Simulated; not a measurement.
# Gaps and forces of random rutile alloy of SiO2 and TiO2 (480 atoms) up the ladder of functionals, part 4 of 4

Aim: see how levels and forces of random rutile alloy of SiO2 and TiO2 (480 atoms) change from semilocal to hybrid functionals, and at what cost.

Kohn-Sham DFT, PBE, PAW (set soft_2), plane waves.

The cell: 133 Si, 320 O and 27 Ti. The host structure and its lattice constant were typed by rule, without a check against the phase diagram. Only the Γ point is sampled, in a cell whose shortest periodic width is 14 Å.

So far, gap on the k-mesh (eV): step 12 (what the reference run shows) 2.43.

## (13) Structure statistics

Bonds and neighbours are counted at the geometry of the runs.

Density 4.30 g/cm³, 8.168 Å³ an atom.

Pair distribution functions g(r), in bins of 0.2 Å:

| r (Å) | total | O-O | O-Si | O-Ti | Si-Si | Si-Ti | Ti-Ti |
| --- | --- | --- | --- | --- | --- | --- | --- |
| 1.70 | 1.91 | 0.00 | 4.28 | 4.32 | 0.00 | 0.00 | 0.00 |
| 1.90 | 2.09 | 0.00 | 4.71 | 4.64 | 0.00 | 0.00 | 0.00 |
| 2.10 | 0.00 | 0.00 | 0.00 | 0.00 | 0.00 | 0.00 | 0.00 |
| 2.30 | 0.40 | 0.90 | 0.00 | 0.00 | 0.00 | 0.00 | 0.00 |
| 2.50 | 2.33 | 5.26 | 0.00 | 0.00 | 0.00 | 0.00 | 0.00 |
| 2.70 | 1.18 | 2.00 | 0.00 | 0.00 | 2.58 | 2.95 | 1.16 |
| 2.90 | 0.00 | 0.00 | 0.00 | 0.00 | 0.00 | 0.00 | 0.00 |
| 3.10 | 0.63 | 1.02 | 0.39 | 0.45 | 0.00 | 0.00 | 0.00 |
| 3.30 | 2.27 | 0.00 | 3.31 | 3.25 | 7.16 | 7.28 | 6.68 |
| 3.50 | 0.28 | 0.62 | 0.00 | 0.00 | 0.00 | 0.00 | 0.00 |
| 3.70 | 1.23 | 0.50 | 2.26 | 2.27 | 0.00 | 0.00 | 0.00 |
| 3.90 | 0.21 | 0.00 | 0.48 | 0.47 | 0.00 | 0.00 | 0.00 |
| 4.10 | 1.10 | 1.21 | 1.25 | 1.29 | 0.08 | 0.15 | 0.00 |
| 4.30 | 1.84 | 1.04 | 2.59 | 2.56 | 2.08 | 2.02 | 2.13 |
| 4.50 | 1.23 | 2.76 | 0.00 | 0.00 | 0.00 | 0.00 | 0.00 |
| 4.70 | 0.64 | 1.43 | 0.00 | 0.00 | 0.00 | 0.00 | 0.00 |
| 4.90 | 0.40 | 0.10 | 0.75 | 0.77 | 0.24 | 0.25 | 0.17 |
| 5.10 | 1.65 | 1.44 | 0.81 | 0.79 | 5.85 | 5.88 | 5.88 |
| 5.30 | 1.66 | 1.33 | 2.38 | 2.33 | 0.14 | 0.05 | 0.15 |
| 5.50 | 0.38 | 0.36 | 0.35 | 0.39 | 0.53 | 0.60 | 0.58 |
| 5.70 | 0.53 | 0.00 | 1.19 | 1.19 | 0.00 | 0.00 | 0.00 |
| 5.90 | 0.75 | 1.58 | 0.01 | 0.01 | 0.42 | 0.46 | 0.00 |
| 6.10 | 0.36 | 0.64 | 0.01 | 0.01 | 0.65 | 0.69 | 0.70 |
| 6.30 | 1.96 | 0.48 | 3.92 | 3.90 | 0.00 | 0.00 | 0.00 |
| 6.50 | 1.58 | 2.43 | 0.86 | 0.88 | 1.15 | 0.93 | 1.39 |
| 6.70 | 0.65 | 1.16 | 0.11 | 0.13 | 0.75 | 0.84 | 1.36 |
| 6.90 | 1.73 | 1.08 | 1.61 | 1.58 | 4.88 | 4.86 | 4.62 |
| 7.10 | 0.49 | 1.10 | 0.00 | 0.00 | 0.00 | 0.00 | 0.00 |

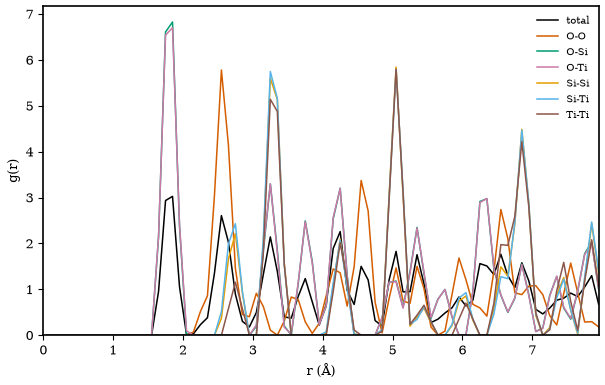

Pair distribution functions, lightly smoothed.

Bonds by pair of elements; cutoffs follow the first minimum of g(r), held within bounds set by covalent radii, and pairs that aren't listed don't count as bonded:

| pair A-B | cutoff (Å) | bonds | mean length (Å) | spread (Å) | shortest (Å) | B about A | A about B |
| --- | --- | --- | --- | --- | --- | --- | --- |
| O-Si | 2.16 | 798 | 1.80 | 0.036 | 1.72 | 2.49 | 6 |
| O-Ti | 2.64 | 162 | 1.81 | 0.039 | 1.72 | 0.506 | 6 |

How many atoms have how many bonded neighbours:

| element | mean | 3 | 6 |
| --- | --- | --- | --- |
| O | 3 | 320 | 0 |
| Si | 6 | 0 | 133 |
| Ti | 6 | 0 | 27 |

Oxygen atoms by the number of network formers (Si, P, Ge, B, Al, As, Ga) bound to them:

| network formers bound to O | O atoms | per cent |
| --- | --- | --- |
| 0 | 0 | 0 |
| 1 | 21 | 6.6 |
| 2 | 120 | 37.5 |
| 3 | 179 | 55.9 |

Network units: each former by its oxygen neighbours and how many of them bridge to another former:

| former | O neighbours | bridging O | atoms |
| --- | --- | --- | --- |
| Si | 6 | 4 | 1 |
| Si | 6 | 5 | 19 |
| Si | 6 | 6 | 113 |

Rings of the network by King's shortest-path rule, up to 12 atoms, one path for each pair of neighbours; H, halogens, alkali and alkaline-earth atoms are left out, and the last column divides by all other atoms, bonded or not:

| ring size (atoms) | rings | per network atom |
| --- | --- | --- |
| 4 | 160 | 0.333 |
| 6 | 640 | 1.33 |
| 8 | 458 | 0.954 |

First main peaks of g(r), for some of the pairs, lie near 2.59 Å (O-O), 1.80 Å (O-Si) and 1.81 Å (O-Ti). With the cutoffs above, all O atoms have 3, all Si atoms have 6 and all Ti atoms have 6 bonded neighbours. Counting bonds to Si alone, not to Ti, 38 % of the oxygens join two of these atoms and 7 % one; 56 % join three. The commonest Si unit has 6 oxygens, 6 of them shared with other formers (113 of 133 atoms). Rings of 6 atoms are the most common (51 % of those counted); sizes run from 4 to 8.

A closer look about O159, which bears the longest force: 15 atoms, nearest first, numbered in the order of the input, with positions taken from that point.

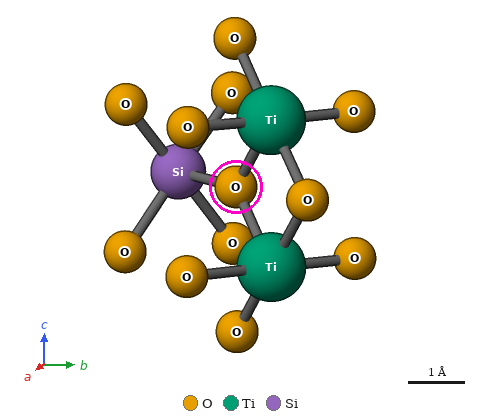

The atoms of the table, within 2.7 Å (arrows a, b, c point along x, y, z); some may hide others; the central atom is ringed.

| atom | x | y | z | distance (Å) | bonds | Löwdin charge (e) | Fx | Fy | Fz (eV/Å) |
| --- | --- | --- | --- | --- | --- | --- | --- | --- | --- |
| O159 | 0.00 | 0.00 | 0.00 | 0.00 | 3 | -0.59 | -4.61 | -4.90 | 0.53 |
| Ti152 | 0.80 | 0.81 | -1.33 | 1.75 | 6 | 1.27 | 1.89 | 0.33 | 0.68 |
| Ti158 | 0.83 | 0.81 | 1.37 | 1.80 | 6 | 1.27 | 0.63 | 0.24 | 0.66 |
| Si157 | -1.31 | -1.32 | 0.05 | 1.86 | 6 | 1.59 | -0.02 | 0.53 | -0.80 |
| O160 | 1.63 | 1.64 | 0.04 | 2.31 | 3 | -0.59 | 4.51 | 4.35 | -1.04 |
| O155 | -0.48 | 2.11 | -1.33 | 2.54 | 3 | -0.68 | -3.04 | 3.40 | 0.03 |
| O161 | -0.44 | 2.10 | 1.38 | 2.55 | 3 | -0.68 | -4.26 | 3.82 | -0.09 |
| O125 | -0.46 | -2.14 | -1.32 | 2.56 | 3 | -0.71 | -0.63 | 0.39 | -0.07 |
| O131 | -0.46 | -2.12 | 1.39 | 2.58 | 3 | -0.67 | 1.93 | -2.37 | -3.53 |
| O36 | -2.13 | -0.46 | -1.37 | 2.58 | 3 | -0.71 | 0.65 | -0.83 | 1.01 |
| O42 | -2.11 | -0.47 | 1.40 | 2.58 | 3 | -0.66 | -2.19 | 1.89 | -3.83 |
| O162 | 2.14 | -0.48 | 1.40 | 2.60 | 3 | -0.63 | 0.95 | -1.05 | -4.17 |
| O156 | 2.19 | -0.49 | -1.34 | 2.61 | 3 | -0.71 | 0.81 | -1.20 | 0.05 |
| O153 | -0.02 | 0.02 | -2.67 | 2.67 | 3 | -0.59 | -4.09 | -4.76 | -1.11 |
| O165 | 0.03 | -0.02 | 2.73 | 2.73 | 3 | -0.64 | 0.02 | 0.08 | 4.12 |

The column of bonds counts only the pairs O-Si within 2.16 Å, O-Ti within 2.64 Å; other neighbours, such as metal atoms beside each other in a compound, aren't counted, and periodic images can show an atom twice.

## (14) Results

- free energy per atom: -695.9454 eV/atom
- density: 4.298 g/cm³
- pressure: 15.13 GPa
- r.m.s. force component: 1.51 eV/Å
- gap (highest filled to lowest empty level): 2.429 eV
- wall time of the 9 DFT runs: 16 min

What this shows: In order of size, the gap is 2.28 eV (LDA), 2.35 eV (PBEsol), 2.43 eV (PBE), 2.94 eV (r2SCAN), 4.33 eV (HSE06), 4.59 eV (B3LYP) and 5.11 eV (PBE0). Among the changes of functional, dispersion, potentials or spin set against this reference that can be judged, functional LDA moves the forces most, by 97 meV/Å r.m.s. (6.4 %). Left aside here: functional HSE06, support functions (82 meV/Å) and functional PBE0, support functions (82 meV/Å). The gap changes by +1.90 eV with HSE06.

Filled and empty levels are parted by 2.43 eV at Γ alone; the mesh holds the band edges only if they fold onto it, so the gap at this level can be narrower or closed, while semilocal functionals tend to narrow gaps against experiment. With the cutoffs above, all O atoms have 3, all Si atoms have 6 and all Ti atoms have 6 bonded neighbours.

Caveats: The geometry was built by rule, was displaced at random and isn't relaxed at this level: its force components are 1.5 eV/Å r.m.s. The pressure of 15 GPa belongs to a cell and atoms that aren't relaxed at this level.

Measured cost of this study's runs, whether or not they are used above (SCF and DOS, Ti27Si133O320, 480 atoms, k-mesh 1×1×1), on shared hosts:

| level | cutoff | hardware | wall time |
| --- | --- | --- | --- |
| PBE | 420 eV | 1 × NVIDIA GB200 (shared by up to 2 runs) with 32 threads of Arm Neoverse V2 | 7.1 s |
| HSE06 | 420 eV | 1 × NVIDIA GB200 (shared by up to 2 runs) with 32 threads of Arm Neoverse V2 | 3.3 min |
| r2SCAN | 500 eV | 1 × NVIDIA GB200 (shared by up to 2 runs) with 32 threads of Arm Neoverse V2 | 8.3 s |
| LDA | 420 eV | 1 × NVIDIA GB200 (shared by up to 2 runs) with 32 threads of Arm Neoverse V2 | 5.5 s |
| HSE06, medium-accuracy support functions | 464 eV | 1 × NVIDIA GB200 with 32 threads of Arm Neoverse V2 | 53 s |
| PBE0 | 420 eV | 1 × NVIDIA GB200 with 32 threads of Arm Neoverse V2 | 3 min |
| PBEsol | 420 eV | 1 × NVIDIA GB200 with 32 threads of Arm Neoverse V2 | 5.5 s |
| B3LYP | 420 eV | 1 × NVIDIA GB200 with 32 threads of Arm Neoverse V2 | 3 min |
| PBE0, medium-accuracy support functions | 464 eV | 1 × NVIDIA GB200 with 32 threads of Arm Neoverse V2 | 5.1 min |

[Hosts, paths, dates, database ids (printed as entryN), source tags and the programs' standing remarks are cut or masked in the printed files.]
